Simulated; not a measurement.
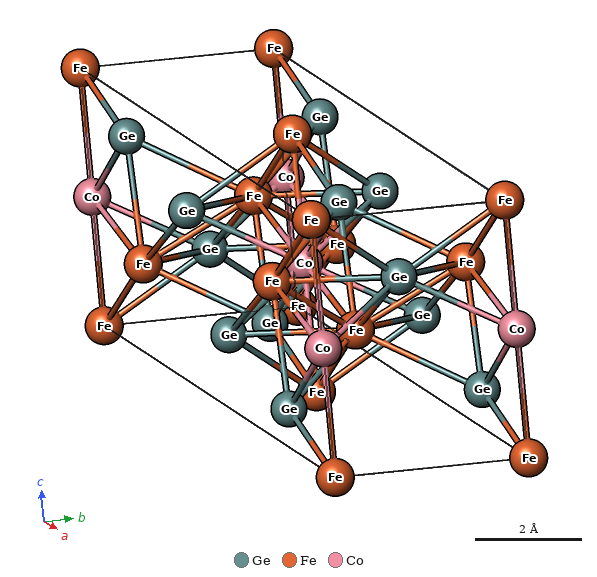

Structure drawing (ball-and-stick), viewed slightly off an axis. The edges of the conventional unit cell are marked. Cell: a = 11.97 Å, b = 3.92 Å, c = 4.89 Å, α = 90.00°, β = 104.69°, γ = 90.00°.

The model was built from a structure type filled with these elements by a generator (whether the compound takes this form wasn't checked). Earlier steps of the study, as a rule a relaxation of our own, may have changed the cell and positions, so they can lie some per cent off the listed ones. An electronic-structure calculation with the program was run on it.

State composition, symmetry and coordination.

Formula: Fe3CoGe4. Its lattice is base-centred monoclinic, its space group C2/m (No. 12). Cell content 6 Fe, 2 Co, 8 Ge; Z = 2. Counting atoms within bonding range gives coordination numbers of Fe 10 to 11 (mean 10.7), Co 10 and Ge 7 to 8 (mean 7.5).

Run with an electronic-structure code, DFT PBE, scalar-relativistic, plane waves, PAW and these settings: plane-wave cutoff 420 eV, k-points about 0.17 Å⁻¹ apart, Gaussian smearing of 0.1 eV, collinear spins.

Which atoms carry magnetic moments in this run, and how do they order?

The state reached is ferromagnetic. Sizes: Fe 1.8 to 2.0 μB and Co 0.7 μB; net moment 6.1 μB in the run's cell of 8 atoms.

Metal or not?

A metal: bands cross the Fermi level.

What are the atomic charges by Bader's partition?

Fe +0.10 e; Co -0.21 e; Ge -0.04 to 0.00 e.

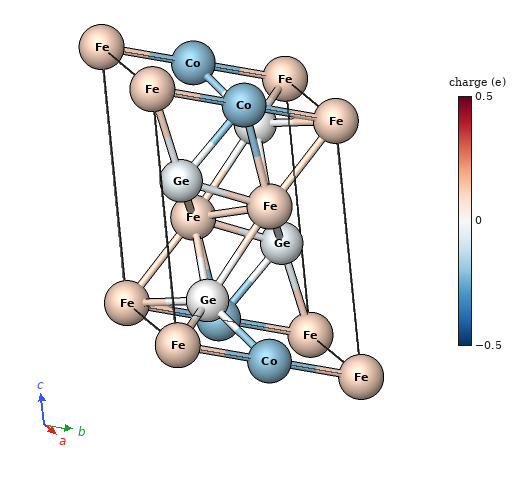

The atoms coloured by those charges. The run's cell of 8 atoms is drawn in a reduced setting, so axes and origin can differ from the first picture.

Do the forces and the stress vanish for this geometry?

Yes. The largest force is 0.01 eV/Å. The pressure is 0.0 GPa, close to zero.

The run behind this (8 atoms in its input, 3 SCF iterations) needed 3.1 min of wall time on 4 threads of Arm Neoverse V1, with a peak memory of 2.9 GiB. Launch command: `dft run input.yaml --threads 4 --pin off --max-ram 8192MiB --backend cpu --events-out ev --progress --plain --runs-dir out`. The host was shared, so the time is rough. The program was a development build.
